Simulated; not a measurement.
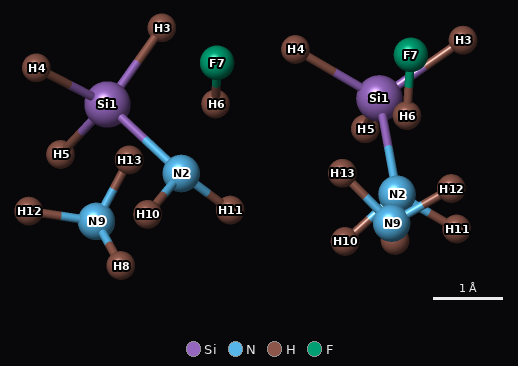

Two geometries of SiN$_{2}$H$_{9}$F, drawn at one scale. One is the start of a relaxation, the other its converged end. The picture is a ball-and-stick view, seen from a free direction.

Theory: UKS r2SCAN/def2-SVP. Set-up: collinear spin; force threshold 0.03 eV/Å; at most 50 steps.

Q: Which one is relaxed?

A: The left one is the relaxed one. The run was meant to prepare an end point of a later path (reaction) calculation, from a guessed geometry; whether the relaxed structure still is that end point isn't judged here. After 33 accepted moves (36 points after the start) the energy has fallen by 0.519 eV. The largest force component goes from 1.2 to 0.022 eV/Å. The line search rejected the trial steps at points 6, 9, 30 of the run, counted from 0. The forces were under the threshold at step 8 (counted from 0), but the run went on from there. The atom that moves furthest after the best rigid fit is H12 (2.49 Å). Largest moves by element: H 2.49 Å, F 0.97 Å, N 0.88 Å, Si 0.26 Å. Some distances before and after: H6–F7 0.924 → 0.979 Å, Si1–N2 1.803 → 1.758 Å, N2–H10 1.022 → 1.042 Å, N9–H13 1.021 → 1.027 Å. Bond angles that change, for instance: Si1–N2–H11 112.9° → 117.3°, H10–N2–H11 106.9° → 111.0°, H12–N9–H13 103.9° → 106.6°.

The r2SCAN/def2-SVP relaxation behind this (13 atoms in its input) took 2.9 min (wall time) on 4 threads of Arm Neoverse N1, with a peak memory of 0.23 GiB. Launch command: `dft run input.yaml --threads 4 --pin off --max-ram 5120MiB --backend cpu --events-out ev --progress --plain --runs-dir out`. The host was shared, and the program was a development build.
